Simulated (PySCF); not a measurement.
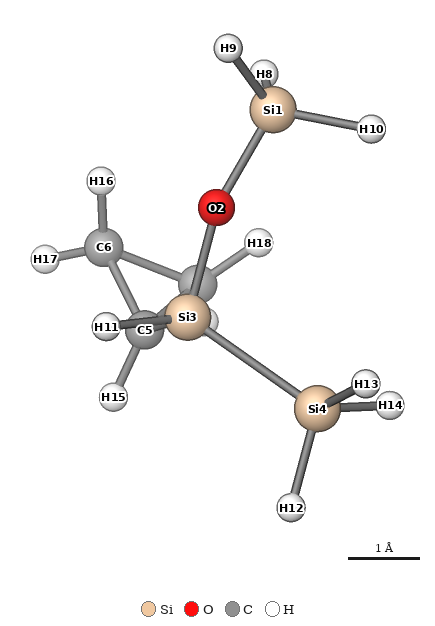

*The input geometry (ball-and-stick view, seen at a tilt; atoms are numbered from 1 in the order of the input).*

# Excited-state calculation, with input and output: C3H12OSi3

The run: excited-state calculation of C3H12OSi3. Method and program: TDDFT KT3/LANL2DZ, vertical, gas phase, core orbitals frozen in the response (PySCF 2.14.0).

Some settings of this run were made unusual or wrong on purpose. The geometry comes from this level: GFN2-xTB.

## The program's output
```
final grid: 145080 points
cycle   1  E = -113.0038635503  dE =  3.940e+01  |g| = 6.045e+00  |ddm| = 5.740e+01
cycle   2  E = -143.0675055134  dE = -3.006e+01  |g| = 6.597e+00  |ddm| = 5.788e+01
cycle   3  E = -186.4066292939  dE = -4.334e+01  |g| = 5.317e+00  |ddm| = 3.107e+01
cycle   4  E = -189.8564582025  dE = -3.450e+00  |g| = 5.745e+00  |ddm| = 2.860e+01
cycle   5  E = -210.4907775801  dE = -2.063e+01  |g| = 1.542e+00  |ddm| = 2.737e+01
cycle   6  E = -208.0965731919  dE =  2.394e+00  |g| = 2.107e+00  |ddm| = 8.266e+00
cycle   7  E = -211.1680800552  dE = -3.072e+00  |g| = 6.336e-01  |ddm| = 8.062e+00
cycle   8  E = -211.1164030508  dE =  5.168e-02  |g| = 7.597e-01  |ddm| = 1.313e+00
cycle   9  E = -211.2759885377  dE = -1.596e-01  |g| = 3.051e-01  |ddm| = 9.488e-01
cycle  10  E = -211.3085066151  dE = -3.252e-02  |g| = 6.912e-02  |ddm| = 5.284e-01
cycle  11  E = -211.3102584968  dE = -1.752e-03  |g| = 2.835e-02  |ddm| = 2.473e-01
cycle  12  E = -211.3105276236  dE = -2.691e-04  |g| = 1.075e-02  |ddm| = 7.598e-02
cycle  13  E = -211.3105735038  dE = -4.588e-05  |g| = 8.969e-04  |ddm| = 2.239e-02
cycle  14  E = -211.3105738468  dE = -3.430e-07  |g| = 3.059e-04  |ddm| = 2.200e-03
cycle  15  E = -211.3105738791  dE = -3.227e-08  |g| = 9.203e-05  |ddm| = 5.621e-04
cycle  16  E = -211.3105738815  dE = -2.421e-09  |g| = 2.754e-05  |ddm| = 1.520e-04
cycle  17  E = -211.3105738817  dE = -2.016e-10  |g| = 3.036e-06  |ddm| = 3.339e-05
converged SCF energy = -211.3105738817

Static polarisability (au): isotropic 95.158, principal 84.380 91.326 109.769

Singlet excitations
state   eV       nm        f      main configurations
  1   5.9115    209.7   0.01062   H->L 0.96
```

This output came from the following input.

## Input file
```
{"job": {"kind": "uv", "xc": "KT3", "basis": "LANL2DZ", "nstates": 1, "ntriplets": 0, "tda": false, "scf": {"guess": "1e", "max_cycle": 54}}, "charge": 0, "multiplicity": 1}
Si     2.296153    -1.144295    -0.687037
O      1.043352    -0.181221    -1.021664
Si    -0.201262     0.855706    -0.818383
Si     0.546889     2.645272     0.425156
C     -1.603323    -0.081730     0.037336
C     -1.721095    -1.573947    -0.094934
C     -1.303225    -0.978531     1.207184
H      1.801084    -2.295559     0.069430
H      2.831442    -1.529711    -1.989464
H      3.247662    -0.368925     0.109757
H     -0.606737     1.105264    -2.211635
H     -0.411032     3.755793     0.368477
H      1.826930     3.189406    -0.044548
H      0.742409     2.355550     1.852552
H     -2.546425     0.450563     0.100383
H     -0.972830    -2.087728    -0.679486
H     -2.707036    -2.009282    -0.171860
H     -0.272009    -1.095191     1.508883
H     -2.000748    -1.002185     2.032390
```

The first line tells a small driver script what to run in PySCF; the rest is the geometry in Å.

Launched with:
```bash
OMP_NUM_THREADS=1 python <driver script> task.json out
```

## What the run reported

| quantity | value |
| --- | --- |
| outcome | converged |
| total energy | −211.310574 hartree |
| HOMO | −6.45 eV |
| LUMO | −0.68 eV |
| dipole moment | 0.95 D |
| mean polarisability | 95.16 a.u. |
| lowest excitation | 5.91 eV |
| hardware | 1 CPU thread, shared host |
| wall time | 9.7 s |
| peak memory | 0.72 GiB |

## Diagnosis

Some settings of this run were drawn to be unusual or wrong. It converged; results that depend on the unusual settings are not reference values.

Hardware used: one thread of AMD EPYC 9R45. The machine was shared with other jobs.
